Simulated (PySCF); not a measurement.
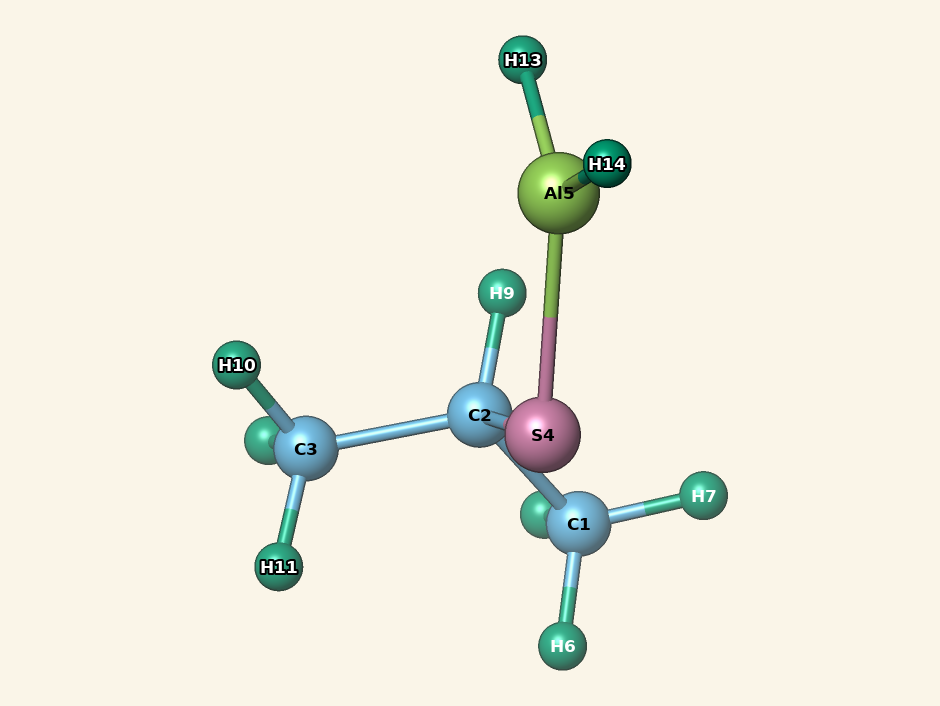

C2 lies behind S4. The molecule seen a little off the S4–C2 bond, S4 in front. Atoms fade into the background with distance from the viewer. The geometry was computed by an optimisation with PBE0-D3(BJ)/def2-SVP. No frequency run is at hand to confirm it as a minimum.

**What is the torsion angle Al5–S4–C2–C1? The sign is positive where the front bond must turn clockwise to cover the back bond.**

134°, anticlinal.

Cost: the PBE0-D3(BJ)/def2-SVP geometry optimisation behind this (14 atoms in its input) took 94 s (wall time) on one thread of Arm Neoverse V2, with a peak memory of 0.52 GiB. The host was shared with other jobs.
